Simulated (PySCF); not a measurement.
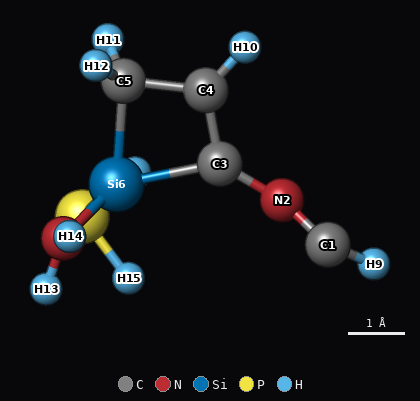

**Figure 1.** The input geometry (ball-and-stick view, seen at a tilt; atoms are numbered from 1 in the order of the input).

**Run report: C$_{4}$H$_{8}$N$_{2}$PSi, EPR calculation**

C$_{4}$H$_{8}$N$_{2}$PSi, multiplicity 2, computed with UKS B3LYP, pcH-1 on C H N P Si, non-relativistic, mean-field spin-orbit, GIAO (PySCF 2.14.0).

It belongs to a series of runs on one base structure; here: H removed from sp2 C.

The program's output
```
UKS, coarse grid
  cycle   1  E = -897.45569774  |g| = 4.39e-01
  cycle   2  E = -897.35679187  |g| = 6.14e-01
  cycle   3  E = -897.53177676  |g| = 1.30e-01
  cycle   4  E = -897.54006735  |g| = 6.13e-02
  cycle   5  E = -897.54192851  |g| = 2.47e-02
  cycle   6  E = -897.54219731  |g| = 8.91e-03
  cycle   7  E = -897.54223654  |g| = 5.61e-03
  cycle   8  E = -897.54225533  |g| = 1.44e-03
  cycle   9  E = -897.54225658  |g| = 8.42e-04
UKS, final grid
  cycle   1  E = -897.54222587  |g| = 1.11e-03
  cycle   2  E = -897.54222509  |g| = 1.79e-03
  cycle   3  E = -897.54222650  |g| = 3.56e-04
  cycle   4  E = -897.54222657  |g| = 1.04e-04
  cycle   5  E = -897.54222659  |g| = 9.40e-05
  cycle   6  E = -897.54222660  |g| = 3.46e-05
  cycle   7  E = -897.54222660  |g| = 9.54e-06
E = -897.54222660 Eh   <S^2> = 0.7672 (exact 0.7500)
g shifts (ppm)      1          2          3
  rmc          -167       -167       -167
  gc             34          0         -2
  oz_so       -2696        -11        906
  total       -2829       -178        737
hyperfine (MHz)  atom isotope    a_iso     a_fc   dipolar eigenvalues
    0   13C     231.49     231.70    -44.58    -38.27     82.85
    1   14N       3.14       3.21    -15.65    -12.32     27.97
    2   13C      -9.36      -9.37    -19.92      5.46     14.46
    3   13C      30.58      30.62    -29.13    -27.61     56.74
    4   13C     -12.12     -12.12     -1.01      0.39      0.62
    5  29Si      -2.77      -2.77     -0.50     -0.20      0.70
    6   14N      -0.70      -0.70     -0.13      0.05      0.08
    7   31P       0.88       0.86     -2.72      1.19      1.53
    8    1H     209.01     209.04    -15.56     -6.48     22.04
    9    1H     -22.84     -22.85    -11.77     -0.71     12.48
   10    1H      41.25      41.25     -1.83     -1.50      3.33
   11    1H      39.86      39.86     -1.89     -1.47      3.35
   12    1H      -0.16      -0.16     -0.53     -0.36      0.89
   13    1H       0.15       0.15     -0.95     -0.18      1.12
   14    1H       0.10       0.10     -0.68     -0.56      1.25
   15    1H      -0.42      -0.42     -0.89     -0.31      1.20
```

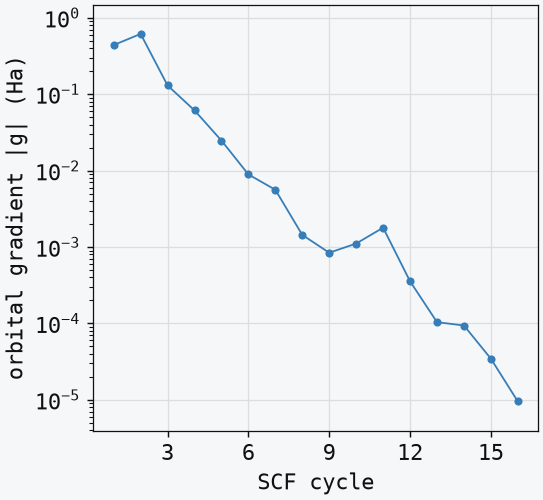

**Figure 2.** Convergence of the self-consistent field: orbital gradient |g| against the SCF cycle. All cycles printed in the log are drawn one after another.

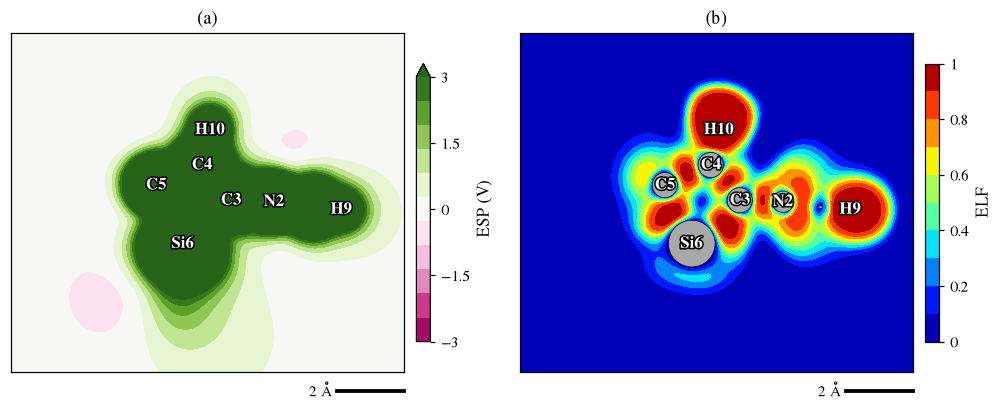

**Figure 3.** (a) molecular electrostatic potential; (b) electron localisation function on the plane of atoms C3, Si6 and C5. Grey discs, where drawn, cover atomic cores. The section cuts through N, C, Si and H sites. C–Si (1.93 Å): the ELF peaks at about 0.95 between the atoms (a shared electron pair). C–N (1.30 Å): the ELF peaks at about 0.90 between the atoms; a multiple bond by its length, whose ELF region spreads away from the axis.

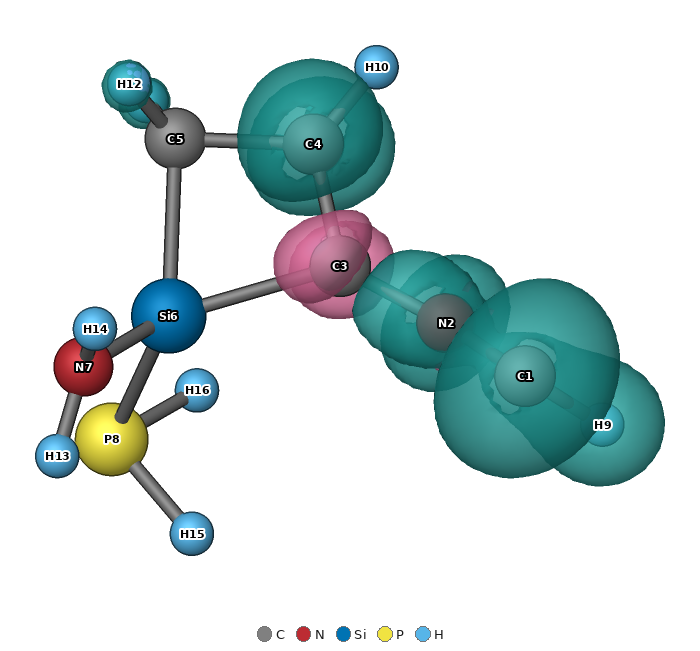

**Figure 4.** Isosurfaces of the spin density (α minus β) at +0.02 (teal) and −0.02 e/Å³ (pink), seen face on. The unpaired spin (1 electron) lies mostly on C1 (about 0.5), C4 (about 0.2), N2 (about 0.2) and H9 (about 0.1), in electrons by Hirshfeld's partition.

The run was set up as follows.

The input
```
{"job": {"kind": "epr", "basis": "pcH-1"}, "charge": 0, "multiplicity": 2}
C      2.997379     1.032408    -0.750158
N      1.987222     0.894647    -0.084969
C      0.981941     0.201418     0.369147
C      0.718834    -0.284410     1.621762
C     -0.652526    -0.885129     1.543977
Si    -0.766013    -0.301873    -0.289282
N     -0.956379    -1.553047    -1.453250
P     -2.246975     1.278928    -0.890830
H      3.457366     1.993021    -0.928878
H      1.351034    -0.259400     2.491844
H     -1.357410    -0.455595     2.256852
H     -0.660948    -1.963953     1.697218
H     -1.252327    -1.334882    -2.389636
H     -0.368108    -2.369182    -1.435369
H     -1.403818     1.830729    -1.841410
H     -1.836871     2.185264     0.071571
```

The first line tells a small driver script what to run in PySCF; the rest is the geometry in Å.

Launch command:
```bash
OMP_NUM_THREADS=1 python <driver script> task.json out
```

Key numbers

- outcome: converged
- total energy: −897.542227 hartree
- ⟨S²⟩: 0.767
- isotropic g: 2.0016
- hardware: 1 CPU thread, shared host
- wall time: 1.9 min
- peak memory: 0.97 GiB

Hardware: one thread of Arm Neoverse V2. The machine was shared with other jobs.
